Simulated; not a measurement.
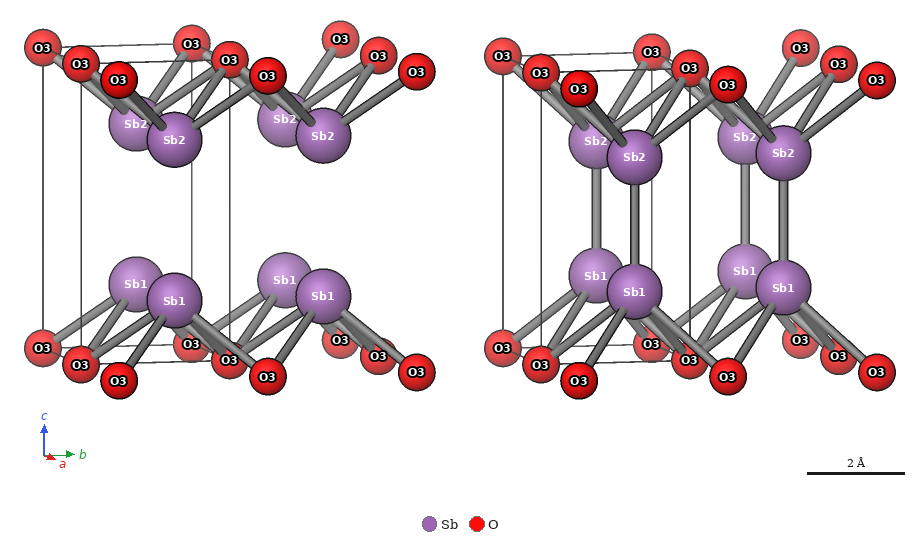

Two geometries of solid Sb2O (a generated structure, set up in P4/mmm) (coarse preliminary run), drawn at one scale. One is the start of a relaxation, the other its converged end. A ball-and-stick model of the cell of the calculation, repeated 2 × 2 × 1 with one cell outlined, seen slightly off an axis.

Computed with DFT PBE, scalar-relativistic, plane waves, PAW. (plane-wave cutoff 420 eV; k-point mesh 6 × 6 × 4; occupations gaussian; smearing width 0.1 eV; no spin polarisation; cell and atoms relaxed; force threshold 0.04 eV/Å; at most 70 steps)

**Which geometry has the lower energy?**

The left one is the relaxed one. The energy falls by 119 meV per atom in 3 accepted moves (4 points after the start). Largest force component: 1.9 eV/Å at the start, 0.028 eV/Å at the end. The pressure goes from −0.39 to 0.20 GPa. The SCF was repeated once at an unchanged geometry on a basis and grid sized afresh for the cell, which shifted the energy by 1.1 meV per atom at most. The largest moves relative to the cell, 0.23 Å, are those of Sb1 and Sb2. Sb1 goes along −c. O stays in place. The volume changes by +2.9 %, with a = b 3.178 → 3.176 Å (−0.1 %), c 6.072 → 6.253 Å (+3.0 %). Among the contacts that change: Sb1–Sb2 2.793 → 3.344 Å, Sb1–Sb2 (another image) 3.279 → 2.909 Å, Sb1–O3 2.782 → 2.676 Å. The space group stays P4/mmm (No. 123). Cost: 10 s on 1 thread of Arm Neoverse V2 (shared host), peak memory 0.34 GiB.
